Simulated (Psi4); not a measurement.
**Single-point calculation of GaHCl2O (part 1 of 2)**

The run: single-point calculation of GaHCl2O. Method and program: wB97X-D/def2-SVP, UKS (Psi4 1.11).

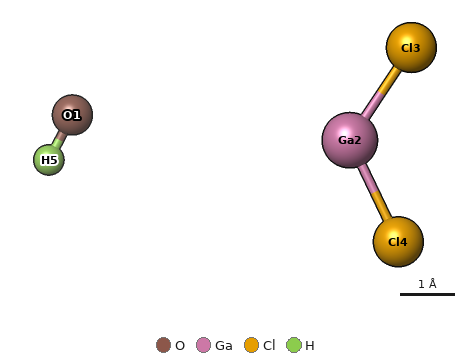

Figure 1. The structure (ball-and-stick view, seen on its broad side; atoms are numbered from 1 in the order of the input). Sticks mark near contacts.

## Results in brief

| quantity | value |
| --- | --- |
| outcome | converged |
| total energy | −2920.492109 hartree |
| dispersion energy | −0.000476 hartree |
| basis functions | 87 |
| ⟨S²⟩ | 1.005 |
| HOMO | −8.30 eV |
| LUMO | −2.35 eV |
| dipole moment | 2.66 D |
| hardware | 1 thread of Intel Xeon (Granite Rapids), 64 GiB of memory available, shared host |
| wall time | 11 s |
| peak memory | 0.45 GiB |

Further notes kept with the run: spin contaminated. ⟨S²⟩ is 1.00 against 0.00 for a pure state: the solution is spin-contaminated.

## Input (input.dat)
```
memory 1.6 GB

molecule {
  0 1
  O      0.526498     4.852777     0.624097
  Ga     0.118500    -0.394500     0.056800
  Cl     1.500000    -1.634900     1.057700
  Cl    -1.407900    -1.236300    -1.155800
  H     -0.143202     5.335577     0.132197
  symmetry c1
}

set basis def2-SVP
set reference uks
set guess_mix true

set reference uhf
set stability_analysis follow
set max_attempts 5
energy("scf")
set reference uks
set stability_analysis none
set guess read
set guess_mix false

energy_value = energy("wb97x-d")
print_variables()
```

Launch command:
```bash
psi4 -i input.dat -o output.dat -n 1
```

## Output
```
Psi4 1.11 release

   => Loading Basis Set <=

    Name: DEF2-SVP
    Role: ORBITAL
    Keyword: BASIS

         ---------------------------------------------------------
                                   SCF
                              UHF Reference
                        1 Threads,   1525 MiB Core
         ---------------------------------------------------------

  ==> Geometry <==

    Molecular point group: c1
    Full point group: C1

    Geometry (in Angstrom), charge = 0, multiplicity = 1:

       Center              X                  Y                   Z               Mass
    ------------   -----------------  -----------------  -----------------  -----------------
         O            0.400330154204     5.138898549432     0.556088989641    15.994914619570
         GA          -0.007667845796    -0.108378450568    -0.011208010359    68.925573500000
         CL           1.373832154204    -1.348778450568     0.989691989641    34.968852682000
         CL          -1.534067845796    -0.950178450568    -1.223808010359    34.968852682000
         H           -0.269369845796     5.621698549432     0.064188989641     1.007825032230

  Running in c1 symmetry.

  Rotational constants: A =      0.07113  B =      0.03033  C =      0.02126 [cm^-1]
  Rotational constants: A =   2132.36733  B =    909.34596  C =    637.48928 [MHz]
  Nuclear repulsion =  361.569690419029996

  Charge       = 0
  Multiplicity = 1
  Electrons    = 74
  Nalpha       = 37
  Nbeta        = 37

  ==> Algorithm <==

  SCF Algorithm Type is DF.
  DIIS enabled.
  MOM disabled.
  Fractional occupation disabled.
  Guess Type is SAD.
  Energy threshold   = 1.00e-06
  Density threshold  = 1.00e-06
  Integral threshold = 1.00e-12

  ==> Primary Basis <==

  Basis Set: DEF2-SVP
    Blend: DEF2-SVP
    Number of shells: 37
    Number of basis functions: 87
    Number of Cartesian functions: 93
    Spherical Harmonics?: true
    Max angular momentum: 2

   => Loading Basis Set <=

    Name: (DEF2-SVP AUX)
    Role: JKFIT
    Keyword: DF_BASIS_SCF

  ==> Integral Setup <==

  DFHelper Memory: AOs need 0.032 GiB; user supplied 1.118 GiB.
  SCF_SUBTYPE=INCORE selected. In-core MEM_DF algorithm will be used.
  Using in-core AOs.

  ==> MemDFJK: Density-Fitted J/K Matrices <==

    J tasked:                   Yes
    K tasked:                   Yes
    wK tasked:                   No
    Memory [MiB]:              1144
    Algorithm:                 Core
    Schwarz Cutoff:           1E-12
    Mask sparsity (%):      22.1165
    Fitting Condition:        1E-10

   => Auxiliary Basis Set <=

  Basis Set: (DEF2-SVP AUX)
    Blend: DEF2-UNIVERSAL-JKFIT
    Number of shells: 167
    Number of basis functions: 617
    Number of Cartesian functions: 794
    Spherical Harmonics?: true
    Max angular momentum: 5

  Minimum eigenvalue in the overlap matrix is 2.8151014162E-02.
  Reciprocal condition number of the overlap matrix is 8.7595464682E-03.
    Using symmetric orthogonalization.

  ==> Pre-Iterations <==

  SCF Guess: Superposition of Atomic Densities via on-the-fly atomic UHF (no occupation information).

   -------------------------
    Irrep   Nso     Nmo
   -------------------------
     A         87      87
   -------------------------
    Total      87      87
   -------------------------

  ==> Iterations <==

                           Total Energy        Delta E     RMS |[F,P]|

   @DF-UHF iter SAD: -2912.00005218679962   -2.91200e+03   0.00000e+00
  Mixing beta HOMO/LUMO orbitals (37,38)
   @DF-UHF iter   1: -2915.37291070086530   -3.37286e+00   2.63912e-02 DIIS/ADIIS
   @DF-UHF iter   2: -2912.26118240577216    3.11173e+00   2.95365e-02 DIIS/ADIIS
   @DF-UHF iter   3: -2869.66322297436727    4.25980e+01   4.13853e-02 DIIS/ADIIS
   @DF-UHF iter   4: -2913.09435678226373   -4.34311e+01   1.68328e-02 DIIS/ADIIS
   @DF-UHF iter   5: -2915.93118718938740   -2.83683e+00   1.73454e-02 DIIS/ADIIS
   @DF-UHF iter   6: -2916.70604338312933   -7.74856e-01   6.84796e-03 DIIS/ADIIS
   @DF-UHF iter   7: -2916.82188371610209   -1.15840e-01   3.55383e-03 DIIS/ADIIS
   @DF-UHF iter   8: -2916.38346071567685    4.38423e-01   9.28105e-03 DIIS/ADIIS
   @DF-UHF iter   9: -2916.43868835004878   -5.52276e-02   8.59987e-03 DIIS/ADIIS
   @DF-UHF iter  10: -2916.47648990951348   -3.78016e-02   8.45602e-03 DIIS/ADIIS
   @DF-UHF iter  11: -2916.55883610508272   -8.23462e-02   7.93540e-03 DIIS/ADIIS
   @DF-UHF iter  12: -2916.71757472437093   -1.58739e-01   6.48181e-03 DIIS/ADIIS
   @DF-UHF iter  13: -2916.88469201639100   -1.67117e-01   2.95664e-03 DIIS/ADIIS
   @DF-UHF iter  14: -2916.91689238100753   -3.22004e-02   3.22687e-04 DIIS/ADIIS
   @DF-UHF iter  15: -2916.91143157246370    5.46081e-03   1.32902e-03 DIIS/ADIIS
   @DF-UHF iter  16: -2916.91563055678898   -4.19898e-03   9.54647e-04 DIIS/ADIIS
   @DF-UHF iter  17: -2916.91579277879464   -1.62222e-04   8.39376e-04 DIIS/ADIIS
   @DF-UHF iter  18: -2916.91743492636078   -1.64215e-03   5.40461e-04 DIIS/ADIIS
   @DF-UHF iter  19: -2916.91859572080693   -1.16079e-03   2.36850e-04 DIIS/ADIIS
   @DF-UHF iter  20: -2916.91607870562984    2.51702e-03   7.47447e-04 DIIS/ADIIS
   @DF-UHF iter  21: -2916.91724394397079   -1.16524e-03   4.59724e-04 DIIS/ADIIS
   @DF-UHF iter  22: -2916.91788840823438   -6.44464e-04   2.98312e-05 DIIS
   @DF-UHF iter  23: -2916.91787178352297    1.66247e-05   3.59056e-05 DIIS
   @DF-UHF iter  24: -2916.91788480445030   -1.30209e-05   2.97007e-05 DIIS
   @DF-UHF iter  25: -2916.91789567018850   -1.08657e-05   1.68592e-05 DIIS
   @DF-UHF iter  26: -2916.91789918432914   -3.51414e-06   1.12184e-05 DIIS
   @DF-UHF iter  27: -2916.91790057604794   -1.39172e-06   2.89694e-06 DIIS
   @DF-UHF iter  28: -2916.91790116551556   -5.89468e-07   5.98960e-06 DIIS
   @DF-UHF iter  29: -2916.91790071038076    4.55135e-07   1.98906e-06 DIIS
   @DF-UHF iter  30: -2916.91790073270204   -2.23213e-08   4.86531e-07 DIIS
  Energy and wave function converged.

    Negative totally symmetric eigenvalue detected: -0.401745
    Wavefunction unstable!
    Lowest UHF->UHF stability eigenvalues:
       A -0.401745

    Rotating orbitals by 0.5 * pi / 2 radians along unstable eigenvector.
    Running SCF again with the rotated orbitals.
   @DF-UHF iter  31: -2916.97132358695580   -2.91697e+03   4.01489e-03 DIIS/ADIIS
   @DF-UHF iter  32: -2917.12011892765668   -1.48795e-01   1.70612e-03 DIIS/ADIIS
   @DF-UHF iter  33: -2917.13205631273286   -1.19374e-02   4.24908e-04 DIIS/ADIIS
   @DF-UHF iter  34: -2917.13300128460924   -9.44972e-04   1.19121e-04 DIIS/ADIIS
   @DF-UHF iter  35: -2917.13308443565711   -8.31510e-05   5.30267e-05 DIIS
   @DF-UHF iter  36: -2917.13311398102269   -2.95454e-05   2.24294e-05 DIIS
   @DF-UHF iter  37: -2917.13312413667518   -1.01557e-05   1.06621e-05 DIIS
   @DF-UHF iter  38: -2917.13312670538608   -2.56871e-06   5.92372e-06 DIIS
   @DF-UHF iter  39: -2917.13312761899988   -9.13614e-07   3.01353e-06 DIIS
   @DF-UHF iter  40: -2917.13312789204883   -2.73049e-07   1.43392e-06 DIIS
   @DF-UHF iter  41: -2917.13312795016282   -5.81140e-08   6.04456e-07 DIIS
    Wavefunction stable under totally symmetric rotations.
    Lowest totally symmetric eigenvalue: 0.000164
    Lowest UHF->UHF stability eigenvalues:
       A 0.000164

    Stability analysis over.

  ==> Post-Iterations <==

   @Spin Contamination Metric:   1.010514489E+00
   @S^2 Expected:                0.000000000E+00
   @S^2 Observed:                1.010514489E+00
   @S   Expected:                0.000000000E+00
   @S   Observed:                0.000000000E+00

    Orbital Energies [Eh]
    ---------------------

    Alpha Occupied:

       1A   -378.845891     2A   -104.786173     3A   -104.785016
       4A    -48.214740     5A    -42.554618     6A    -42.553633
       7A    -42.552485     8A    -20.586739     9A    -10.550190
      10A    -10.548762    11A     -8.026735    12A     -8.025340
      13A     -8.021720    14A     -8.021632    15A     -8.020326
      16A     -8.020235    17A     -6.460538    18A     -4.554646
      19A     -4.552823    20A     -4.550165    21A     -1.270434
      22A     -1.267605    23A     -1.262543    24A     -1.262202
      25A     -1.260362    26A     -1.210360    27A     -1.085857
      28A     -1.070756    29A     -0.634303    30A     -0.609773
      31A     -0.524675    32A     -0.511836    33A     -0.487446
      34A     -0.480058    35A     -0.459829    36A     -0.455392
      37A     -0.341832

    Alpha Virtual:

      38A      0.035559    39A      0.127101    40A      0.142670
      41A      0.145907    42A      0.181598    43A      0.199265
      44A      0.377021    45A      0.377253    46A      0.392802
      47A      0.470301    48A      0.475121    49A      0.485545
      50A      0.588390    51A      0.625593    52A      0.805289
      53A      0.816989    54A      0.847429    55A      1.036040
      56A      1.036755    57A      1.038312    58A      1.042791
      59A      1.050291    60A      1.079468    61A      1.085720
      62A      1.089791    63A      1.127038    64A      1.152159
      65A      1.184344    66A      1.191986    67A      1.234264
      68A      1.252153    69A      1.254137    70A      1.291555
      71A      1.299626    72A      1.360093    73A      1.545201
      74A      1.547606    75A      1.656069    76A      1.668621
      77A      2.334808    78A      2.347046    79A      2.371681
      80A      2.456054    81A      2.476073    82A      2.532400
      83A      3.018763    84A      3.020460    85A      3.332200
      86A      3.356157    87A      4.077421

    Beta Occupied:

       1A   -378.843254     2A   -104.784452     3A   -104.783261
       4A    -48.212558     5A    -42.554572     6A    -42.552072
       7A    -42.551619     8A    -20.627822     9A    -10.548286
      10A    -10.546821    11A     -8.021390    12A     -8.020900
      13A     -8.019923    14A     -8.019474    15A     -8.019356
      16A     -8.017884    17A     -6.453436    18A     -4.551624
      19A     -4.550322    20A     -4.545697    21A     -1.364101
      22A     -1.266574    23A     -1.265979    24A     -1.261700
      25A     -1.259360    26A     -1.256887    27A     -1.071903
      28A     -1.056766    29A     -0.678837    30A     -0.651972
      31A     -0.575672    32A     -0.558150    33A     -0.494452
      34A     -0.477199    35A     -0.472479    36A     -0.458676
      37A     -0.452102

    Beta Virtual:

      38A      0.003713    39A      0.072223    40A      0.157172
      41A      0.174740    42A      0.178605    43A      0.222088
      44A      0.391856    45A      0.406599    46A      0.426703
      47A      0.496168    48A      0.511847    49A      0.519583
      50A      0.612020    51A      0.639167    52A      0.802657
      53A      0.811896    54A      0.851764    55A      1.037256
      56A      1.039028    57A      1.045571    58A      1.050792
      59A      1.069456    60A      1.085436    61A      1.093046
      62A      1.096654    63A      1.100271    64A      1.119561
      65A      1.144036    66A      1.161259    67A      1.194717
      68A      1.251935    69A      1.253246    70A      1.258870
      71A      1.259774    72A      1.369712    73A      1.553881
      74A      1.557852    75A      1.635996    76A      1.658561
      77A      2.351327    78A      2.363116    79A      2.379297
      80A      2.466355    81A      2.489163    82A      2.506896
      83A      2.896936    84A      2.898539    85A      3.255559
      86A      3.316007    87A      4.045336

    Final Occupation by Irrep:
              A
    DOCC [    37 ]
    SOCC [     0 ]
    NA   [    37 ]
    NB   [    37 ]

  @DF-UHF Final Energy: -2917.13312795016282

   => Energetics <=

    Nuclear Repulsion Energy =            361.5696904190299961
    One-Electron Energy =               -4780.1305283244091697
    Two-Electron Energy =                1501.4277099552164145
    Total Energy =                      -2917.1331279501628160

  UHF NO Occupations:
  HONO-2 :   35  A 1.9983249
  HONO-1 :   36  A 1.9982452
  HONO-0 :   37  A 1.0006896
  LUNO+0 :   38  A 0.9993104
  LUNO+1 :   39  A 0.0017548
  LUNO+2 :   40  A 0.0016751
  LUNO+3 :   41  A 0.0005710

Computation Completed

Properties will be evaluated at   0.000000,   0.000000,   0.000000 [a0]

Properties computed using the SCF density matrix

 Multipole Moments:

 ------------------------------------------------------------------------------------
     Multipole            Electronic (a.u.)      Nuclear  (a.u.)        Total (a.u.)
 ------------------------------------------------------------------------------------

 L = 1.  Multiply by 2.5417464519 to convert [e a0] to [Debye]
 Dipole X            :         -0.3689004           -0.0537411           -0.4226416
 Dipole Y            :         -7.0051337            8.1086025            1.1034688
 Dipole Z            :         -0.6233253            0.3505068           -0.2728185
 Magnitude           :                                                    1.2127239

 ------------------------------------------------------------------------------------

	total time  =          6 seconds =       0.10 minutes

   => Loading Basis Set <=

    Name: DEF2-SVP
    Role: ORBITAL
    Keyword: BASIS

   => WB97X-D: Empirical Dispersion <=
```
